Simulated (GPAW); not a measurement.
# The basis that the transmission of a B chain with one O atom in line needs, part 2 of 2

How well does a B chain with one O atom in line conduct at low bias, and how far do basis and functional move the answer?

GPAW 26.7.0; GPAW LCAO, PAW setups; Landauer transmission from Green's functions with principal layers (ASE), zero bias.

So far, transmission at the Fermi level (one spin): step 2 (double-zeta polarised basis, PBE, GPAW) 1.75; step 3 (basis szp(dzp), PBE, GPAW) 1.78; step 4 (basis sz(dzp), PBE, GPAW) 1.83; step 5 (revPBE) 1.75. Also open channels of the lead at the Fermi level (one spin): 2 in steps 2, 3 and 4.

## Step 8: Functional LDA: xc = "LDA"

The functional moves levels against the Fermi level.

This step: GPAW LCAO, PAW setups; Landauer transmission from Green's functions with principal layers (ASE), zero bias (GPAW 26.7.0).

The input, run.py:

```python
import json
import numpy as np
from ase import Atoms
from ase.transport.calculators import TransportCalculator
from gpaw import GPAW, FermiDirac
from gpaw.lcao.tools import get_lcao_hamiltonian
from scipy.linalg import eigh

# The junction with lead layers at both ends, along the third cell vector
device = Atoms(
    ['B', 'B', 'B', 'B', 'B', 'B', 'O', 'B', 'B', 'B', 'B', 'B', 'B'],
    positions=[
        [4.50000, 4.50000, 0.77500],
        [4.50000, 4.50000, 2.32500],
        [4.50000, 4.50000, 3.87500],
        [4.50000, 4.50000, 5.42500],
        [4.50000, 4.50000, 6.97500],
        [4.50000, 4.50000, 8.52500],
        [4.50000, 4.50000, 9.78400],
        [4.50000, 4.50000, 11.04300],
        [4.50000, 4.50000, 12.59300],
        [4.50000, 4.50000, 14.14300],
        [4.50000, 4.50000, 15.69300],
        [4.50000, 4.50000, 17.24300],
        [4.50000, 4.50000, 18.79300]],
    cell=[[9.0, 0.0, 0.0], [0.0, 9.0, 0.0], [0.0, 0.0, 19.568]],
    pbc=True)

# One principal layer of the lead: the first 4 atoms of the device
lead = Atoms(
    ['B', 'B', 'B', 'B'],
    positions=[
        [4.50000, 4.50000, 0.77500],
        [4.50000, 4.50000, 2.32500],
        [4.50000, 4.50000, 3.87500],
        [4.50000, 4.50000, 5.42500]],
    cell=[[9.0, 0.0, 0.0], [0.0, 9.0, 0.0], [0.0, 0.0, 6.2]],
    pbc=True)

settings = dict(mode='lcao', basis='dzp', xc='LDA', h=0.18,
                occupations=FermiDirac(0.1), maxiter=250,
                mixer=dict(beta=0.1, nmaxold=8, weight=100.0),
                convergence=dict(density=0.0001))
energies = np.arange(-2, 2 + 1e-9, 0.05)
eta = 0.0001
n1, n2 = 1, 1
# k and -k transmit alike, so half of the mesh across the current serves
mesh = [(i, j) for i in range(n1) for j in range(n2) if (i, j) <= (-i % n1, -j % n2)]
weights = np.array([1 if (i, j) == (-i % n1, -j % n2) else 2 for i, j in mesh]) / (n1 * n2)

# [... helper functions left out ...]
fermi_lead = ground_state(lead, (1, 1, 18), 'lead.txt')
fermi_device = ground_state(device, (1, 1, 4), 'device.txt')
# [... loop over the mesh left out, but for ...]
        # Shift the lead onto the potential of the device's first layer
        shift = ((H[:, 0, 0] - H0[:, 0, 0]) / S0[0, 0]).real.mean()
# [...]
kT = 8.617333e-5 * 300
bias = [0.1, 0.2, 0.5, 1.0, 1.5, 2.0]
# [... integrals and printing left out ...]
```

Command:

```
$ OMP_NUM_THREADS=1 OPENBLAS_NUM_THREADS=1 python run.py
```

The log of the run:

```text
basis functions: device 169, principal layer 52
Fermi level: lead -5.0890 eV, device -4.7367 eV; lead shifted by 0.0280 eV
largest coupling past the next layer 9.70e-05 eV, largest misfit of the first layer 0.106 eV
  E-E_F (eV)   T (one spin)  channels
    -2.000    1.4193e-12    0.0000
    -1.950    1.3824e-12    0.0000
    -1.900    1.3525e-12    0.0000
    -1.850    1.3258e-12    0.0000
    -1.800    1.3009e-12    0.0000
    -1.750    1.2770e-12    0.0000
    -1.700    1.2540e-12    0.0000
    -1.650    1.2319e-12    0.0000
    -1.600    1.2110e-12    0.0000
    -1.550    1.1921e-12    0.0000
    -1.500    1.1771e-12    0.0000
    -1.450    1.1705e-12    0.0000
    -1.400    1.1839e-12    0.0000
    -1.350    1.2496e-12    0.0000
    -1.300    1.4654e-12    0.0000
    -1.250    2.1596e-12    0.0000
[...]
1.650    1.2804e+00    2.0000
     1.700    1.2799e+00    2.0000
     1.750    1.2794e+00    2.0000
     1.800    1.2789e+00    2.0000
     1.850    1.2783e+00    2.0000
     1.900    1.2777e+00    2.0000
     1.950    1.2770e+00    2.0000
     2.000    1.2761e+00    2.0000
conductance at 300 K: 1.7701 G0 a cell; thermopower 1.519 uV/K
current from the zero-bias T(E) at 0.1 V: 13.71 uA
current from the zero-bias T(E) at 0.2 V: 27.391 uA
current from the zero-bias T(E) at 0.5 V: 67.973 uA
current from the zero-bias T(E) at 1.0 V: 132.34 uA
current from the zero-bias T(E) at 1.5 V: 190.53 uA
current from the zero-bias T(E) at 2.0 V: 233.87 uA
```

Elapsed: 61 s, on 1 thread of Arm Neoverse N1, shared host; peak memory 0.93 GiB.

Numbers from this step:

```
conductance                                    : 1.770 G₀
thermopower                                    : 1.519 μV/K
largest coupling past the next principal layer : 9.70e-5 eV
largest misfit of the first principal layer    : 0.1062 eV
shift that aligns the lead                     : 0.02803 eV
transmission at the Fermi level (one spin)     : 1.772
```

One spin. The transmission, zone mean by energy, zero at the Fermi level:

```tsv
energy (eV)	transmission, zone mean
-2.0000	1.4e-12
-1.7500	1.3e-12
-1.5000	1.2e-12
-1.2500	2.2e-12
-1.0000	4.5e-9
-0.8500	1.81
-0.7500	1.49
-0.5000	1.67
-0.2500	1.81
-0.2000	1.81
0.0000	1.77
0.2500	1.64
0.5000	1.50
0.7500	1.39
1.0000	1.32
1.2500	1.29
1.5000	1.28
1.7500	1.28
2.0000	1.28
```

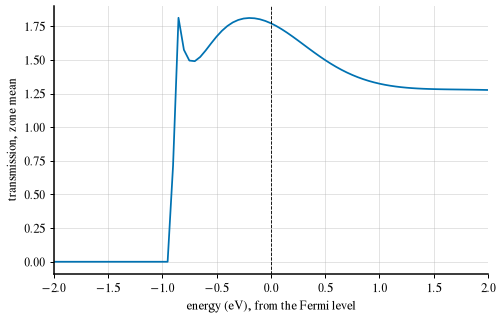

Transmission, zone mean, plotted against energy.

Crossings of the lead's bands, unfolded to its shortest repeat. Open channels, zone mean against energy, zero at the Fermi level:

```tsv
energy (eV)	open channels, zone mean
-1.000	0
-0.500	2
0.000	2
0.500	2
1.000	2
1.500	2
2.000	2
```

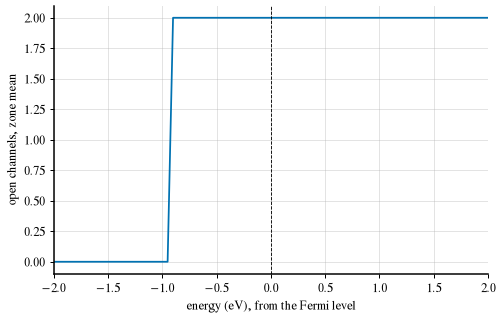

Open channels, zone mean against energy.

Not self-consistent under bias; the bias window is split evenly. Current through one cell, from the zero-bias transmission against bias:

```tsv
bias (V)	current through one cell, from the zero-bias transmission (μA)
0.100	13.7
0.200	27.4
0.500	68.0
1.000	132
1.500	191
2.000	234
```

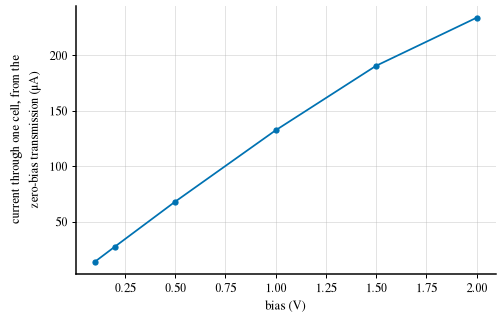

Current through one cell, from the zero-bias transmission, plotted against bias.

Transmission of the three most open eigenchannels against energy, zero at the Fermi level:

```tsv
energy (eV)	channel 1	channel 2	channel 3
-1.0000	2.3e-9	2.3e-9	0
-0.7500	0.747	0.747	0
-0.5000	0.836	0.836	0
-0.2500	0.904	0.904	0
0.0000	0.886	0.886	0
0.2500	0.822	0.822	0
0.5000	0.749	0.749	0
0.7500	0.694	0.694	0
1.0000	0.662	0.662	0
1.2500	0.647	0.647	0
1.5000	0.641	0.641	0
1.7500	0.640	0.640	0
2.0000	0.638	0.638	0
```

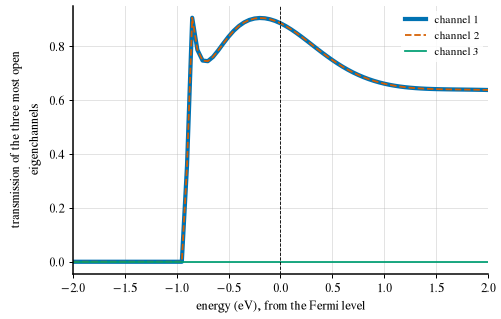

Transmission of the three most open eigenchannels against energy.

The conductance, 1.77 G₀, lies 1.1 % above that of the dzp run.

## Step 9: Another change of settings

A last run, with other settings again.

Changes to run.py since step 8:

```diff
@@ -28,15 +28,12 @@
 
-# One principal layer of the lead: the first 4 atoms of the device
+# One principal layer of the lead: the first 1 atoms of the device
 lead = Atoms(
-    ['B', 'B', 'B', 'B'],
+    ['B'],
     positions=[
-        [4.50000, 4.50000, 0.77500],
-        [4.50000, 4.50000, 2.32500],
-        [4.50000, 4.50000, 3.87500],
-        [4.50000, 4.50000, 5.42500]],
-    cell=[[9.0, 0.0, 0.0], [0.0, 9.0, 0.0], [0.0, 0.0, 6.2]],
+        [4.50000, 4.50000, 0.77500]],
+    cell=[[9.0, 0.0, 0.0], [0.0, 9.0, 0.0], [0.0, 0.0, 1.55]],
     pbc=True)
 
-settings = dict(mode='lcao', basis='dzp', xc='LDA', h=0.18,
-                occupations=FermiDirac(0.1), maxiter=250,
+settings = dict(mode='lcao', basis='dzp', xc='PBE', h=0.18,
+                occupations=FermiDirac(0.1), maxiter=100,
                 mixer=dict(beta=0.1, nmaxold=8, weight=100.0),
```

The log of the run:

```text
LinAlgError: The leading minor of order 11 of B is not positive definite. The factorization of B could not be completed and no eigenvalues or eigenvectors were computed.
```

It took 54 s on 1 thread; peak memory 0.85 GiB.

The run ended with an error.

The program's message: “LinAlgError: The leading minor of order 11 of B is not positive definite. The factorization of B could not be completed and no eigenvalues or eigenvectors were computed.”

The change that led to it: n_lead = 1 and period = 1.55.

## Step 10: What came out

| Item | Value |
| --- | --- |
| conductance | 1.75 G₀ |
| transmission at the Fermi level, mean of the spins | 1.75 |
| thermopower | 1.67 μV/K |
| open channels of the lead there | 2 |

**Reading.** In the dzp basis the junction conducts 1.75 G₀ at 300 K, with T = 1.75 a spin at the Fermi level; the sz basis reaches that conductance within 10 %. The scatterer reflects about 12 % of the incoming channels at the Fermi level. At the Fermi level two eigenchannels carry the current (0.88 and 0.88). Measured against the first run (dzp), the nearest curve is that of dzp-revPBE (r.m.s. 0.020) and the farthest that of sz (0.30). Over the compared runs wall time goes from 36 s (sz) to 69 s (dzp-revPBE), on a shared host. The geometry was built from estimated bond lengths and not relaxed, so the numbers describe this model structure. An evenly spaced straight chain is an idealisation: free chains tend to dimerise, zigzag or, where a band edge lies near the Fermi level, turn magnetic. The currents use the zero-bias T(E) throughout, which holds only while the bias is small against the distance to the nearest feature. The energy step is wider than the thermal energy, so the conductance and thermopower rest on interpolation of T(E).

[Logs are printed without paths, hosts, clocks, repeated set-up lines and the standing remarks that a program may print on its own settings, such as how far it seeks lower states.]

[Hosts, paths, dates, database ids (printed as entryN), source tags and the programs' standing remarks are cut or masked in the printed files.]
